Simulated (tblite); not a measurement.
# Run report: C5H8F3 (charge +1), molecular dynamics

The run: molecular dynamics of C5H8F3, charge +1, SMILES C[C+](C)CC(F)(F)F. Method and program: GFN2-xTB Langevin dynamics, gas phase (tblite 0.8.0).

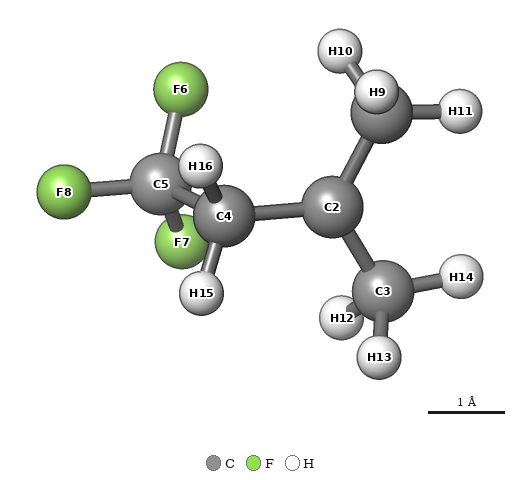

**Figure 1.** The starting structure (ball-and-stick view, seen at a tilt; atoms are numbered from 1 in the order of the input). Bond lengths as drawn: C–C 1.44 to 1.56 Å, C–F 1.32 to 1.33 Å and C–H 1.09 to 1.10 Å.

### The input
```
{"job": {"kind": "md", "xc": "GFN2-xTB", "basis": "xTB", "temperature": 300, "steps": 2000, "every": 50}, "charge": 1, "multiplicity": 1}
C     -1.337015    -0.370854     1.062845
C     -0.491531     0.342171     0.142897
C     -1.007488     0.984384    -1.036453
C      0.966820     0.357782     0.381093
C      1.627468    -0.873080    -0.308908
F      1.119292    -2.006584     0.172062
F      1.397154    -0.854200    -1.620628
F      2.927991    -0.869476    -0.106673
H     -1.235302     0.038414     2.076220
H     -0.967914    -1.398829     1.199261
H     -2.385384    -0.384079     0.775936
H     -0.471985     0.623857    -1.927833
H     -0.752077     2.051920    -1.040110
H     -2.079739     0.865184    -1.168733
H      1.457814     1.233632    -0.052615
H      1.224296     0.268703     1.440229
```

The first line tells a small driver script what to run in tblite; the rest is the geometry in Å.

Run as:
```bash
OMP_NUM_THREADS=1 python <driver script> task.json out
```

### The program's output
```
t/fs     T/K      E/eV
    0.0   244.0   -775.64616
   25.0   104.4   -775.25214
   50.0   214.6   -775.31295
   75.0   190.9   -775.23350
  100.0   157.8   -775.09254
  125.0   228.7   -775.22300
  150.0   277.8   -775.32082
  175.0   242.0   -775.21810
  200.0   210.3   -775.08434
  225.0   237.8   -775.26522
  250.0   222.7   -775.23007
  275.0   275.5   -775.29329
  300.0   242.8   -775.21726
  325.0   333.1   -775.34247
  350.0   334.8   -775.26932
  375.0   290.6   -775.28653
  400.0   274.7   -775.29282
  425.0   315.1   -775.22252
  450.0   317.5   -775.19703
  475.0   281.8   -775.29798
  500.0   268.6   -775.19461
  525.0   250.9   -775.17602
  550.0   195.8   -774.87003
  575.0   274.8   -775.15235
  600.0   240.7   -774.99786
  625.0   311.7   -775.08677
  650.0   326.2   -775.23097
  675.0   310.7   -775.11783
  700.0   240.8   -774.93829
  725.0   288.0   -775.10923
  750.0   259.3   -775.18329
  775.0   230.6   -775.12304
  800.0   340.7   -775.21425
  825.0   277.5   -775.19707
  850.0   332.8   -775.26039
  875.0   260.3   -775.04827
  900.0   342.1   -775.05409
  925.0   388.9   -774.98599
  950.0   378.1   -774.91097
  975.0   378.4   -774.89191
 1000.0   354.6   -774.96549
```

### Trajectory as extended XYZ (Å, eV, eV/Å), 6 of the 41 frames kept, from step=0 to step=40
```
16
Properties=species:S:1:pos:R:3:forces:R:3 step=0 time_fs=0.0 energy=-775.64616 temperature=244.0
C    -1.3370   -0.3709    1.0628    0.0021   0.0028  -0.0056
C    -0.4915    0.3422    0.1429    0.0038   0.0030  -0.0006
C    -1.0075    0.9844   -1.0365   -0.0010  -0.0052  -0.0006
C     0.9668    0.3578    0.3811    0.0019  -0.0032   0.0003
C     1.6275   -0.8731   -0.3089   -0.0038   0.0027  -0.0037
F     1.1193   -2.0066    0.1721    0.0067   0.0027   0.0035
F     1.3972   -0.8542   -1.6206   -0.0032   0.0054  -0.0046
F     2.9280   -0.8695   -0.1067   -0.0062  -0.0057   0.0046
H    -1.2353    0.0384    2.0762   -0.0047  -0.0031   0.0046
H    -0.9679   -1.3988    1.1993    0.0008   0.0047  -0.0012
H    -2.3854   -0.3841    0.7759    0.0031  -0.0020   0.0025
H    -0.4720    0.6239   -1.9278   -0.0014   0.0018  -0.0024
H    -0.7521    2.0519   -1.0401    0.0024   0.0003   0.0011
H    -2.0797    0.8652   -1.1687    0.0007  -0.0021   0.0001
H     1.4578    1.2336   -0.0526   -0.0011  -0.0056   0.0008
H     1.2243    0.2687    1.4402   -0.0001   0.0035   0.0011
16
Properties=species:S:1:pos:R:3:forces:R:3 step=8 time_fs=200.0 energy=-775.08434 temperature=210.3
C    -1.7348   -0.7181    1.0304    0.5375   0.5004  -0.4121
C    -0.7712    0.1974    0.4532    0.5727  -1.6513   0.5834
C    -1.1264    1.1292   -0.5104   -2.8954   0.5770  -1.6978
C     0.6865    0.0172    0.7204   -0.1436  -0.1347   1.5822
C     1.2995   -0.9384   -0.2887    0.4479  -2.0936  -1.2948
F     1.1873   -2.2265    0.1372    0.1674   0.8122   0.1854
F     0.6935   -0.9931   -1.5055   -0.3111   0.6495   0.4909
F     2.5697   -0.7071   -0.5913   -0.2728   0.1849   0.7031
H    -2.0792   -0.2057    1.9047   -0.1337   0.2843   1.2065
H    -1.2671   -1.6436    1.3203   -0.0611  -0.4388   0.2120
H    -2.6809   -0.8247    0.5114    0.0413  -0.1766  -0.5585
H    -0.9981    0.6259   -1.4942   -0.0099  -0.2233   0.0127
H    -0.4998    1.9796   -0.6828    0.1830   0.7400   0.3271
H    -2.2832    1.3139   -0.5480    1.9273   0.1181   0.1822
H     1.1734    0.9770    0.5853    0.3743   0.1754   0.1505
H     0.9303   -0.4184    1.7775   -0.4237   0.6764  -1.6729
16
Properties=species:S:1:pos:R:3:forces:R:3 step=16 time_fs=400.0 energy=-775.29282 temperature=274.7
C    -2.0828   -0.8522    1.5098    1.0233   0.0814  -1.1956
C    -1.2221    0.0891    0.7994   -1.3798   0.5116   0.7844
C    -1.7936    1.1282   -0.0244    1.0010  -0.4290  -0.7163
C     0.2292   -0.0420    0.8706    0.9897  -1.1006   1.3248
C     0.8038   -1.1475   -0.0718    0.0272  -0.2204  -0.0844
F     0.2281   -2.3369    0.1162    0.0948  -0.0563   0.5754
F     0.5460   -0.8723   -1.3324   -0.0631   0.6020  -0.7324
F     2.1139   -1.2516    0.0750   -0.2990  -0.0294   0.1550
H    -1.9016   -1.0441    2.5352    0.7060   0.0619   1.1886
H    -1.7532   -1.7973    1.0667   -0.2693  -0.5658  -0.0966
H    -3.1379   -0.7260    1.4438   -0.6875   0.3584  -0.5526
H    -1.2473    0.8806   -0.9977   -0.8669   0.7303   0.4507
H    -1.4586    2.1382    0.2435    0.2288  -0.1545  -0.1453
H    -2.8760    1.1678   -0.0926    0.0471  -0.2972  -0.1063
H     0.8471    0.8387    0.6578   -0.4224   0.0660  -0.0711
H     0.5105   -0.4406    1.8946   -0.1298   0.4416  -0.7784
16
Properties=species:S:1:pos:R:3:forces:R:3 step=24 time_fs=600.0 energy=-774.99786 temperature=240.7
C    -2.0626   -1.3077    1.1146    2.4300   1.3224  -0.0989
C    -1.3724   -0.0882    0.6422   -0.4176  -0.8745   0.7017
C    -2.0964    0.9727    0.0238    0.6938  -0.5178  -1.4009
C     0.0752    0.0542    0.8301    1.1635   0.2488   0.1733
C     0.9643   -0.9859    0.0265   -1.9790   0.1428  -0.3927
F     0.2406   -2.1122   -0.0514    0.5349  -0.6679   0.0756
F     1.0546   -0.5938   -1.2720    0.4874   0.0540   1.0931
F     2.0982   -1.2038    0.6100    0.4078  -0.0158  -0.3147
H    -1.4298   -1.7310    1.8651    0.4833  -0.5822   0.7551
H    -2.0130   -2.0627    0.3521   -0.5931  -0.3744  -0.5876
H    -2.9777   -1.1103    1.5674   -1.8726   0.1405   0.0069
H    -1.6112    1.9372   -0.0145    0.0389   0.2717   0.2400
H    -3.1247    0.9795    0.2563   -1.2007   0.2522   0.5374
H    -2.1474    0.6736   -1.0650    0.1696   0.0902   0.3942
H     0.3548    0.9881    0.3703    0.4136   0.7305   0.1299
H     0.4581    0.0552    1.9153   -0.7598  -0.2204  -1.3122
16
Properties=species:S:1:pos:R:3:forces:R:3 step=32 time_fs=800.0 energy=-775.21425 temperature=340.7
C    -1.9407   -1.1901    1.6329    1.4303   0.6213   0.7158
C    -1.1209   -0.0249    1.2393   -1.2532  -0.9366   0.0493
C    -1.8297    1.1491    0.7867    0.9748   0.4174   0.6364
C     0.3625    0.0499    1.2381   -1.0739   1.0567  -0.5890
C     1.0521   -0.9413    0.3225    0.8403  -1.2836  -0.1838
F     0.5663   -2.1883    0.4500    0.1784   0.1107   0.2991
F     0.9421   -0.6768   -0.9660   -0.0991   0.5369  -0.1119
F     2.3560   -0.9660    0.6401   -0.4518  -0.0809  -0.2451
H    -1.3258   -2.0988    1.6276   -0.4596   0.0158   0.1702
H    -2.9259   -1.3310    1.1826    0.3072   0.2696  -0.2580
H    -2.1969   -0.9325    2.7024    0.2501  -0.3604  -0.5331
H    -1.2766    2.0557    1.1724   -0.8816  -0.5310  -0.7368
H    -2.8839    1.1167    0.9880   -0.4600   0.2163   0.4661
H    -1.8172    1.1186   -0.3008    0.3975   0.3419  -0.4246
H     0.5813    1.0570    0.8310    0.4560  -0.3024   0.2840
H     0.8572   -0.0689    2.1950   -0.1552  -0.0915   0.4612
16
Properties=species:S:1:pos:R:3:forces:R:3 step=40 time_fs=1000.0 energy=-774.96549 temperature=354.6
C    -1.7727   -0.9866    1.5931    0.4834   0.0442   1.7093
C    -1.0135    0.2479    1.4022   -1.4223  -1.3997  -1.3013
C    -1.7460    1.3718    0.8695   -1.7723  -0.5124   0.8349
C     0.4299    0.2429    1.4576    1.8066   1.9144   2.3344
C     1.2252   -0.5006    0.4087    1.1458   0.8646  -1.1185
F     0.6747   -1.5894   -0.0322   -0.3174  -1.0135  -0.0891
F     1.3965    0.3186   -0.6423   -0.7751   0.2692  -0.5671
F     2.4834   -0.6984    0.7630    0.0045  -0.7032   0.8931
H    -2.7629   -0.9500    1.1410    0.1246  -0.0598   0.1126
H    -1.9238   -1.1709    2.7352    0.1382   0.3165  -1.5115
H    -1.1954   -1.8711    1.3095   -0.0954  -0.0380  -0.0326
H    -1.3594    2.2270    1.3837    0.1540   1.0626  -0.2708
H    -2.8930    1.2863    1.0671    1.9007   0.1336  -0.4687
H    -1.5926    1.4325   -0.2216    0.0818   0.2509   0.3425
H     0.9316    1.2821    1.4037   -1.0173  -0.9529  -0.0321
H     0.7951   -0.1100    2.4735   -0.4398  -0.1765  -0.8350
```

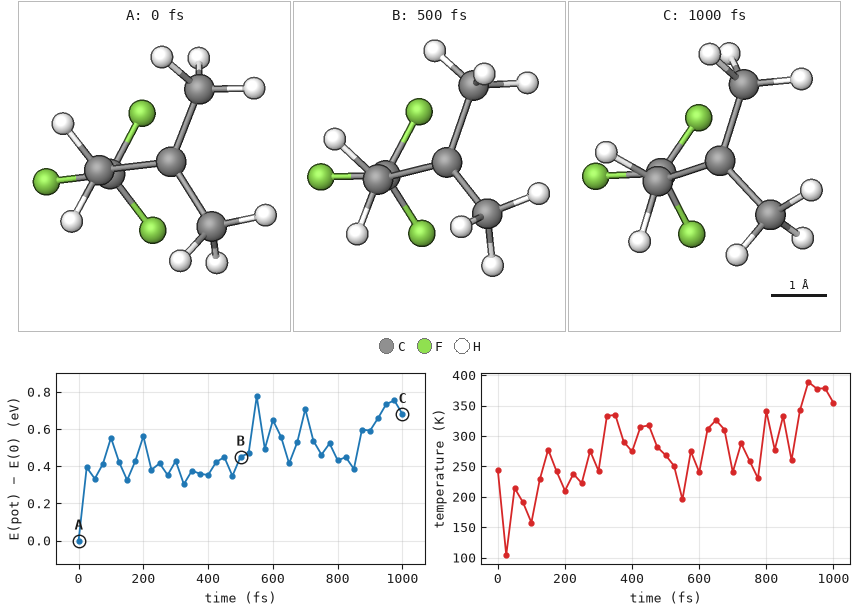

**Figure 2.** Frames of the molecular dynamics (ball-and-stick, seen at a tilt) above the curves, on which the letters mark them. The trajectory kept here has 41 frames over 1000 fs. The temperature starts at 244 K, ranges from 104 to 389 K and averages 298 K over the second half. The potential energy ends 0.681 eV above its first value. After an unweighted best fit of the last frame on the first, the root-mean-square displacement is 1.08 Å, and H10 has moved furthest (1.88 Å).

### Summary

| quantity | value |
| --- | --- |
| outcome | finished |
| mean temperature over the second half | 298 K |
| trajectory | 41 frames kept, 1000 fs |
| hardware | 1 CPU thread, shared host |
| wall time | 13 s |
| peak memory | 0.18 GiB |

Hardware used: one thread of Intel Xeon Platinum 8488C. The machine was shared with other jobs.
